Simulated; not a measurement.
# MoSi2N4/MoSi2N4 (MoSi2N4 type multilayer): band gap by G0W0 on PBEsol, part 2 of 3

Aim: the quasiparticle gap of MoSi2N4/MoSi2N4 (MoSi2N4 type multilayer), starting from PBEsol.

PBEsol, then G0W0 on it, plane waves, PAW. Known limits of the many-body steps: not at the basis limit; coarse mesh for a sheet; no spin-orbit coupling.

So far: Starting point; Relaxation.

## 3. The PBEsol band structure

The cheap functional maps the bands first; the places of the edges decide which points the dearer methods must see.

This step: DFT, PBEsol, plane waves, PAW.

The cell differs from the one that the last finished run ended in (c 61.400 → 56.400 Å).

Contents of input.yaml:

```yaml
crystal:
  lattice:
    - [2.8791578007, 0.0, 0.0]
    - [-1.4395789003, 2.4934237969, 0.0]
    - [0.0, 0.0, 56.4]
  atoms:
    - { symbol: Mo, position: [0.0, 0.0, 0.41474025] }
    - { symbol: "N", position: [0.3333333333, 0.6666666667, 0.4365931305] }
    - { symbol: "N", position: [0.3333333333, 0.6666666667, 0.3928692636] }
    - { symbol: Si, position: [0.3333333333, 0.6666666667, 0.4673304394] }
    - { symbol: Si, position: [0.3333333333, 0.6666666667, 0.3621036953] }
    - { symbol: "N", position: [0.6666666667, 0.3333333333, 0.4762082946] }
    - { symbol: "N", position: [0.6666666667, 0.3333333333, 0.3530384025] }
    - { symbol: Mo, position: [0.0, 0.0, 0.58525975] }
    - { symbol: "N", position: [0.6666666667, 0.3333333333, 0.6071307364] }
    - { symbol: "N", position: [0.6666666667, 0.3333333333, 0.5634068695] }
    - { symbol: Si, position: [0.6666666667, 0.3333333333, 0.6378963047] }
    - { symbol: Si, position: [0.6666666667, 0.3333333333, 0.5326695606] }
    - { symbol: "N", position: [0.3333333333, 0.6666666667, 0.6469615975] }
    - { symbol: "N", position: [0.3333333333, 0.6666666667, 0.5237917054] }
  periodic: [true, true, false]
kpoints:
  mp_grid: { grid: [9, 9, 1] }
  band_path:
    path:
      - [0, 0, 0]
      - [0.5, 0, 0]
      - [0.3333333333333, 0.3333333333333, 0]
      - [0, 0, 0]
    npoints: 10
hamiltonian:
  xc: pbesol
scf:
  occupations: { method: fermi_dirac, width: 0.02 }
  n_extra_bands: 8
output:
  eigenvalues: true
  forces: true
  stress: true
  write_density: true
  write_potential: true
  elf: true
  volumetric_format: npy
```

The run is started by

```
$ dft run input.yaml --threads 4 --pin off --max-ram 17510MiB --backend cpu --events-out ev --progress --plain --runs-dir out
```

Numbers of over 12 decimals in the logs are rounded to 6 here.

Output:

```text
[...]
Crystal: 14 atoms, lattice volume = 404.893 Å³
Basis set: ecut = 420 eV, 7917 PW (Γ), exchange–correlation on 40×40×768 points (8 copies of the dense FFT grid, shifted against one another)
Bands: 50, of which v1, the nominal top of the filled ones, is band 42 counted from 1 (41 counted from 0)
Symmetry: 12 space group operations
[...]
k-points: 12 of 81
[...]
SCF iter   1: F=—  HF=-15323.817271 eV  |F-HF|=—  |Δ(HF+E_count)|=         —  Δρ=7.92e-3  dr2=2.48e-1  ethr=1.77e-3  ⟨swp⟩=15.8  Hψ=4796  notcnv=0
[...]
SCF iter   9: F=-15323.767270 eV  HF=-15323.767270 eV  |F-HF|=1.41e-8  |Δ(HF+E_count)|=   2.92e-7  Δρ=4.59e-6  dr2=9.52e-8  ethr=1.19e-10  ⟨swp⟩=27.0  Hψ=8758  notcnv=0
SCF 1 converged in 9 iterations: F = -15323.767270 eV  dr2 = 9.52e-8
[...]
NSCF: frozen V_eff on 31 k-points
[...]
SCF converged after 9 iterations
Free energy (F): -15323.767270 eV
[...]
Internal energy: -15323.767270 eV  (E = F + TS)
E sigma→0 (E₀):  -15323.767270 eV
Fermi energy:    -4.496741 eV
[...]
--- Forces (eV/Å), atoms counted from 1 ---
  atom   1  Mo    -0.00000000     0.00000000    -0.03269285
  atom   2  N     -0.00000000     0.00000000     0.00682596
  atom   3  N     -0.00000000     0.00000000    -0.02259111
  atom   4  Si    -0.00000000     0.00000000     0.00217526
  atom   5  Si    -0.00000000     0.00000000    -0.08967471
  atom   6  N      0.00000000    -0.00000000     0.00455003
  atom   7  N      0.00000000    -0.00000000    -0.03809264
  atom   8  Mo     0.00000000     0.00000000     0.03269285
  atom   9  N      0.00000000    -0.00000000     0.02259111
  atom  10  N      0.00000000    -0.00000000    -0.00682596
  atom  11  Si     0.00000000    -0.00000000     0.08967471
  atom  12  Si     0.00000000     0.00000000    -0.00217526
  atom  13  N     -0.00000000     0.00000000     0.03809264
  atom  14  N     -0.00000000     0.00000000    -0.00455003
  max |Σ_I F_I| component: 1.39e-16 eV/Å
--- 2D stress c σ (N/m, compression-positive) ---
        7.359183       0.000000       0.000000
        0.000000       7.359183       0.000000
        0.000000       0.000000       0.000000
  P = ½ c Tr σ = 7.3592 N/m
--- Band table (eV; the first three rows and the last of 12) ---
  k-point 0: bands = [... 38 lower, -8.0141, -7.3605, -5.4442, -5.3216, -2.5566, -2.5566, -2.5554, -2.5554, ... 4 higher]
  k-point 1: bands = [... 38 lower, -7.6954, -7.3295, -5.6950, -5.6426, -2.7532, -2.6723, -2.6008, -2.6004, ... 4 higher]
  k-point 2: bands = [... 38 lower, -7.8515, -7.4511, -6.4368, -6.4157, -2.6827, -2.6597, -2.6577, -2.5775, ... 4 higher]
  k-point 11: bands = [... 38 lower, -7.7403, -7.7403, -5.7871, -5.7871, -3.6442, -3.6442, -1.2087, -1.2087, ... 4 higher]
```

Run time: 15 s. Hardware: 4 threads of Arm Neoverse V1, shared host; peak memory 0.99 GiB.

Numbers from this step:

- filled bands: 42
- gap: 1.677 eV
- valence top at: Γ
- conduction bottom at: K
- least direct gap: 2.143 eV
- cell height: 56.40 Å
- thickness between outer atoms: 16.58 Å
- ionisation potential (top face): 5.321 eV
- electron affinity (top face): 3.644 eV

The gap is indirect, with the least direct gap 0.47 eV higher.

The electronic bands at the labelled points (eV, zero at the top of the highest nominally filled band):

```tsv
point	band 39	band 40	band 41	band 42	band 43	band 44	band 45	band 46
Γ	-2.69	-2.04	-0.12	0.00	2.77	2.77	2.77	2.77
M	-2.12	-2.02	-1.18	-1.16	2.24	2.28	2.74	2.80
K	-2.42	-2.42	-0.47	-0.47	1.68	1.68	4.11	4.11
Γ	-2.69	-2.04	-0.12	0.00	2.77	2.77	2.77	2.77
```

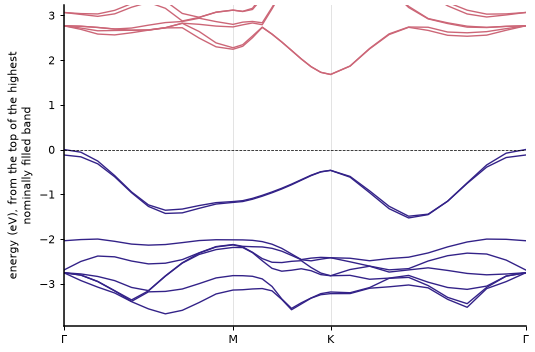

Electronic bands along the path; lines of filled and empty bands in two colours.

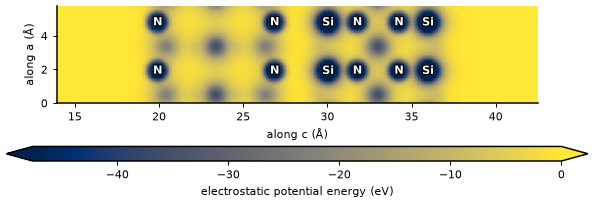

Electrostatic potential energy in the ca plane at fractional y = 0.333, with atoms of N and Si within 0.2 Å of it. With pseudopotentials it is smooth inside the atoms' cores, unlike the true potential. The far vacuum is left out of the map.

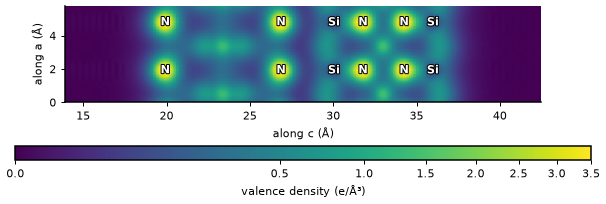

Valence density in the ca plane at fractional y = 0.333, with atoms of N and Si within 0.2 Å of it. It is the smooth field of the valence electrons, not physical close to the nuclei. The colour scale is stretched toward low values. The far vacuum is left out of the map.

## 4. One-shot GW

Now the one-shot GW correction: screening in the RPA, then the self-energy of the levels asked for.

This step: G0W0 on PBEsol, plane waves, PAW.

Edit input.yaml of step 3 so:

```diff
@@ -22,10 +22,3 @@
 kpoints:
-  mp_grid: { grid: [9, 9, 1] }
-  band_path:
-    path:
-      - [0, 0, 0]
-      - [0.5, 0, 0]
-      - [0.3333333333333, 0.3333333333333, 0]
-      - [0, 0, 0]
-    npoints: 10
+  mp_grid: { grid: [6, 6, 1] }
 hamiltonian:
@@ -33,11 +26,9 @@
 scf:
-  occupations: { method: fermi_dirac, width: 0.02 }
-  n_extra_bands: 8
-output:
-  eigenvalues: true
-  forces: true
-  stress: true
-  write_density: true
-  write_potential: true
-  elf: true
-  volumetric_format: npy
+  occupations: { method: fixed }
+  convergence: { dr2_threshold: 1.0e-10 }
+gw:
+  n_empty_bands: 277
+  ecut_chi: 45.0
+  qp_bands: [v4, c4]
+  qp_kpoints: band_edges
+  screening: { model: contour_deformation }
```

Output:

```text
[...]
Crystal: 14 atoms, lattice volume = 404.893 Å³
Basis set: ecut = 420 eV, 7917 PW (Γ)
Bands: 56, of which v1, the nominal top of the filled ones, is band 42 counted from 1 (41 counted from 0)
Symmetry: 12 space group operations
[...]
k-points: 7 of 36
[...]
SCF iter   1: F=—  HF=-15323.811786 eV  |F-HF|=—  |Δ(HF+E_count)|=         —  Δρ=7.89e-3  dr2=2.47e-1  ethr=1.77e-3  ⟨swp⟩=7.3  Hψ=2307  notcnv=0  defer=79
[...]
SCF iter  13: F=-15323.763556 eV  HF=-15323.763556 eV  |F-HF|=2.35e-10  |Δ(HF+E_count)|=  4.55e-11  Δρ=7.44e-8  dr2=2.22e-11  ethr=1.00e-12  ⟨swp⟩=25.1  Hψ=2833  notcnv=0
SCF 1 converged in 13 iterations: F = -15323.763556 eV  dr2 = 2.22e-11
[...]
G₀W₀ screening: q 1/7
[... further progress lines ...]
SCF converged after 13 iterations
Free energy (F): -15323.763556 eV
[...]
Internal energy: -15323.763556 eV  (E = F + TS)
E sigma→0 (E₀):  -15323.763556 eV
Fermi energy:    -5.324811 eV
[...]
--- Band table (eV; the first three rows and the last of 7) ---
  k-point 0: bands = [... 38 lower, -8.0160, -7.3622, -5.4474, -5.3248, -2.5583, -2.5583, -2.5572, -2.5572, ... 10 higher]
  k-point 1: bands = [... 38 lower, -7.7507, -7.3986, -6.0505, -6.0300, -2.7503, -2.6474, -2.6412, -2.6403, ... 10 higher]
  k-point 2: bands = [... 38 lower, -7.8165, -7.4208, -6.7592, -6.6738, -2.5869, -2.5407, -2.5379, -2.4598, ... 10 higher]
  k-point 6: bands = [... 38 lower, -7.7411, -7.7411, -5.7883, -5.7883, -3.6478, -3.6478, -1.2097, -1.2097, ... 10 higher]
  ° read free of the cell's end (the report's vacuum.weakly_bound_levels)
--- G₀W₀: contour deformation, 6 samples at zero and on the imaginary axis and 2 off it, 36 q-points, 277 empty bands' worth ---
  eigenvalues of the whole cell's RPA ε∞ on this k-mesh (on a slab, of 1 + 4πα/V) = 1.2721, 3.8708, 3.8708; static W/v taken at q = 0 is 0.358500
  gw.qp_kpoints: band_edges: 6 of 7 stored k-points solved, in 1 pass; an edge of the gap read off the rows below is read off those points alone
    valence top: of the k-points left out ik 4 came nearest to being solved in a further pass, in band 42 (counted from 1, as in the quasiparticle table): it holds the edge there only if its correction is more favourable than any solved in that band by at least 1.385 eV; those differ by 0.248 eV
    conduction bottom: of the k-points left out ik 4 came nearest to being solved in a further pass, in band 43 (counted from 1, as in the quasiparticle table): it holds the edge there only if its correction is more favourable than any solved in that band by at least 0.753 eV; those differ by 0.273 eV
    ik  band        ε_KS         Σx   Σc(E_QP)       V_xc       Z   E_QP_lin       E_QP  E_QP is
     0    39     -8.0160   -21.2853     3.7735   -17.4012  0.7628    -8.1269    -8.1266  root
     0    40     -7.3622   -21.6142     3.7274   -17.8473  0.7693    -7.4018    -7.4018  root
     0    41     -5.4474   -20.9941     1.4827   -19.9893  0.7671    -4.9722    -4.9695  root
     0    42     -5.3248   -21.1449     1.5732   -20.0587  0.7685    -4.8405    -4.8378  root
     0    43     -2.5583   -15.1695    -3.7082   -20.1978  0.7599    -1.1904    -1.2383  root
     0    44     -2.5583   -15.1695    -3.7082   -20.1978  0.7599    -1.1904    -1.2383  root
     0    45     -2.5572   -15.1758    -3.7080   -20.2040  0.7598    -1.1889    -1.2369  root
     0    46     -2.5572   -15.1758    -3.7080   -20.2040  0.7598    -1.1889    -1.2369  root
     1    39     -7.7507   -21.6617     3.7581   -17.9378  0.7633    -7.7166    -7.7166  root
     1    40     -7.3986   -21.7531     3.7477   -17.9994  0.7676    -7.4047    -7.4047  root
     1    41     -6.0505   -20.8867     1.7957   -19.5205  0.7624    -5.6236    -5.6210  root
     1    42     -6.0300   -20.8881     1.8101   -19.5045  0.7630    -5.6060    -5.6035  root
     1    43     -2.7503   -14.6171    -3.7207   -19.5658  0.7689    -1.4856    -1.5223  root
     1    44     -2.6474   -14.8184    -3.7044   -19.7784  0.7662    -1.3507    -1.3918  root
     1    45     -2.6412   -15.4171    -3.7823   -20.5254  0.7604    -1.2674    -1.3152  root
     1    46     -2.6403   -15.4189    -3.7823   -20.5275  0.7604    -1.2661    -1.3140  root
     2    39     -7.8165   -21.1921     3.7357   -17.3254  0.7618    -7.9478    -7.9475  root
     2    40     -7.4208   -21.4982     3.7013   -17.7168  0.7667    -7.5010    -7.5008  root
     2    41     -6.7592   -20.2352     1.9565   -18.5986  0.7600    -6.4409    -6.4392  root
     2    42     -6.6738   -20.4910     2.0945   -18.7055  0.7616    -6.3664    -6.3649  root
     2    43     -2.5869   -13.3796    -4.0507   -18.6407  0.7736    -1.3399    -1.3764  root
     2    44     -2.5407   -16.2473    -4.2208   -21.8440  0.7568    -1.1081    -1.1648  root
     2    45     -2.5379   -16.2549    -4.2211   -21.8525  0.7567    -1.1046    -1.1615  root
     2    46     -2.4598   -14.1025    -4.0199   -19.3822  0.7665    -1.1547    -1.2000  root
     3    39     -7.4481   -21.7806     3.5385   -18.5062  0.7579    -7.1851    -7.1840  root
     3    40     -7.3419   -21.4797     3.8035   -17.5306  0.7675    -7.4879    -7.4875  root
     3    41     -6.5063   -20.0346     1.8877   -18.4415  0.7682    -6.2130    -6.2117  root
     3    42     -6.4871   -20.1520     1.9251   -18.5250  0.7678    -6.1903    -6.1890  root
     3    43     -3.0824    -8.8289    -4.1204   -13.9969  0.8027    -2.0137    -2.0349  root
     3    44     -3.0480    -8.6001    -4.1313   -13.7929  0.8029    -1.9644    -1.9865  root
     3    45     -2.5827    -9.6126    -4.2052   -14.9609  0.7934    -1.4087    -1.4395  root
     3    46     -2.5260    -8.9129    -4.2348   -14.2960  0.7974    -1.3475    -1.3776  root
     5    39     -7.7024   -21.4130     3.7855   -17.4732  0.7623    -7.8572    -7.8568  root
     5    40     -7.5392   -21.5691     3.8211   -17.6151  0.7655    -7.6724    -7.6720  root
     5    41     -6.4414   -20.8217     1.8488   -19.4003  0.7629    -6.0165    -6.0139  root
     5    42     -6.3980   -20.9653     1.9334   -19.4545  0.7634    -5.9779    -5.9754  root
     5    43     -2.8060   -16.7560    -3.7534   -21.8282  0.7574    -1.4392    -1.4872  root
     5    44     -2.7844   -16.8833    -3.7500   -21.9604  0.7565    -1.4077    -1.4572  root
     5    45     -1.7269   -11.4582    -4.5742   -17.2627  0.7768    -0.4558    -0.4966  root
     5    46     -1.6450   -13.7094    -4.6679   -19.6804  0.7595    -0.2866    -0.3419  root
     6    39     -7.7411   -21.0233     3.5449   -17.2428  0.7641    -7.9779    -7.9767  root
     6    40     -7.7411   -21.0233     3.5449   -17.2428  0.7641    -7.9779    -7.9767  root
     6    41     -5.7883   -20.9002     1.4183   -20.0282  0.7683    -5.2453    -5.2420  root
     6    42     -5.7883   -20.9002     1.4183   -20.0282  0.7683    -5.2453    -5.2420  root
     6    43     -3.6478   -17.1377    -3.1464   -21.5657  0.7634    -2.3287    -2.3663  root
     6    44     -3.6478   -17.1377    -3.1464   -21.5657  0.7634    -2.3287    -2.3663  root
     6    45     -1.2097   -15.9851    -4.9566   -22.2612  0.7372     0.1817     0.1098  root
     6    46     -1.2097   -15.9851    -4.9566   -22.2612  0.7372     0.1817     0.1098  root
```

Elapsed: 2.7 min, on 4 threads; peak memory 2.1 GiB; 10 min of CPU time.

This step gave:

* bands summed: 319
* plane waves in the screening matrix: 307
* q-points in the mesh: 36
* G0W0 gap on the mesh: 2.472 eV
* k of the valence top: 0, 0, 0
* k of the conduction bottom: 0.3333, 0.3333, 0
* starting gap on the mesh: 1.677 eV
* Z at the valence top: 0.7685
* Z at the conduction bottom: 0.7634
* least direct G0W0 gap on the computed points: 2.876 eV

The gap on the mesh goes from 1.68 eV to 2.47 eV, a correction of +0.79 eV. Between the two edge states, bare exchange in place of the xc potential would open the gap by 5.51 eV, and correlation takes back 4.72 eV.

Limits: finite bands, cutoff and mesh; coarse mesh for a sheet; no spin-orbit coupling. v1 is the top filled band, c1 the lowest empty one. The levels before and after the correction (eV, zero at the valence-band top of each column):

```tsv
	conduction bottom	valence top
Kohn-Sham	1.68	0.00
G0W0	2.47	0.00
```

```tsv
	level	occupation	energy (eV)
Kohn-Sham	Γ v3	2	-2.037
Kohn-Sham	Γ v2	2	-0.123
Kohn-Sham	Γ v1	2	0.000
Kohn-Sham	Γ c1-c3	0	2.766
Kohn-Sham	(0.333 0.333 0) v3	2	-2.416
Kohn-Sham	(0.333 0.333 0) v2-v1	2	-0.464
Kohn-Sham	(0.333 0.333 0) c1-c2	0	1.677
Kohn-Sham	(0.333 0.333 0) c3	0	4.115
G0W0	Γ v3	2	-2.564
G0W0	Γ v2	2	-0.132
G0W0	Γ v1	2	0.000
G0W0	Γ c1-c3	0	3.600
G0W0	(0.333 0.333 0) v3	2	-3.139
G0W0	(0.333 0.333 0) v2-v1	2	-0.404
G0W0	(0.333 0.333 0) c1-c2	0	2.472
G0W0	(0.333 0.333 0) c3	0	4.948
```

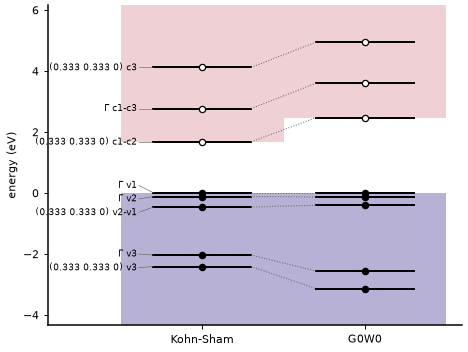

Levels before and after the correction. Shaded: valence and conduction bands. Filled marks are occupied levels, open marks empty ones.

How the two edges are built up, in eV (the quasiparticle level is the starting level plus Σx plus Σc less Vxc):

```tsv
run	edge	start	Σx	Σc	Vxc	Z	QP
G0W0	valence top	-5.32	-21.14	1.57	-20.06	0.77	-4.84
G0W0	conduction bottom	-3.65	-17.14	-3.15	-21.57	0.76	-2.37
```

[end of part 2 of 3]

[Paths, hosts, dates, memory and timing lines, banners, echoed tables and standing remarks are left out of the program output.]

[Logs are printed without paths, hosts, clocks, repeated set-up lines and the standing remarks that a program may print on its own settings, such as how far it seeks lower states.]

[Runs of the session that timed out or met a known fault of the program may be left out.]

[Cells called generated may have been cut or substituted from an entry of the Crystallography Open Database or the Materials Project.]

[Hosts, paths, dates, database ids (printed as entryN), source tags and the programs' standing remarks are cut or masked in the printed files.]
